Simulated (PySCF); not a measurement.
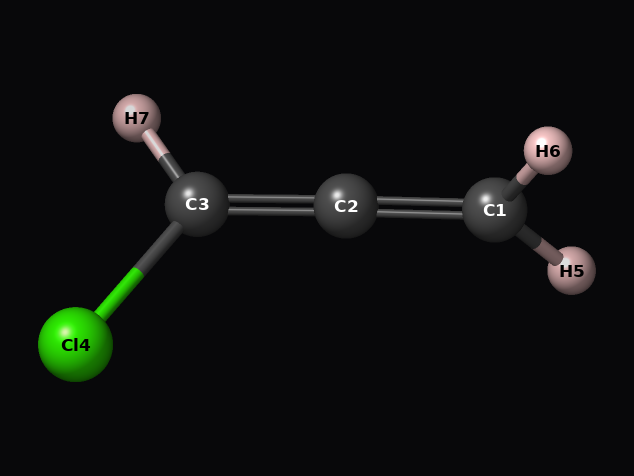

Computed geometry: GFN2-xTB optimisation. No frequency run is at hand to confirm it as a minimum. Method: B3LYP/pcJ-1 indirect spin-spin coupling, non-relativistic, gas phase (PySCF 2.14.0). Isotopes: 13C, 1H.

Give the spin–spin coupling constants of these pairs, with the number of bonds between them: C1/H6, C1/H5, C1/C2, C2/C3, C3/H7, C1/C3, C2/H6, C2/H5, C2/H7, H5/H6, C1/H7, C3/H5, C3/H6.

```json
{"pair": "C1, H6", "bonds apart": "1", "J (Hz)": "176.8"}
{"pair": "C1, H5", "bonds apart": "1", "J (Hz)": "177.1"}
{"pair": "C1, C2", "bonds apart": "1", "J (Hz)": "120.2"}
{"pair": "C2, C3", "bonds apart": "1", "J (Hz)": "134.3"}
{"pair": "C3, H7", "bonds apart": "1", "J (Hz)": "216.0"}
{"pair": "C1, C3", "bonds apart": "2", "J (Hz)": "10.7"}
{"pair": "C2, H6", "bonds apart": "2", "J (Hz)": "−4.6"}
{"pair": "C2, H5", "bonds apart": "2", "J (Hz)": "−4.5"}
{"pair": "C2, H7", "bonds apart": "2", "J (Hz)": "6.8"}
{"pair": "H5, H6", "bonds apart": "2", "J (Hz)": "−15.2"}
{"pair": "C1, H7", "bonds apart": "3", "J (Hz)": "6.7"}
{"pair": "C3, H5", "bonds apart": "3", "J (Hz)": "9.5"}
{"pair": "C3, H6", "bonds apart": "3", "J (Hz)": "9.5"}
```

The B3LYP/pcJ-1 indirect spin-spin coupling run behind this (7 atoms in its input) took 16 s of wall time on one thread (processor not recorded).
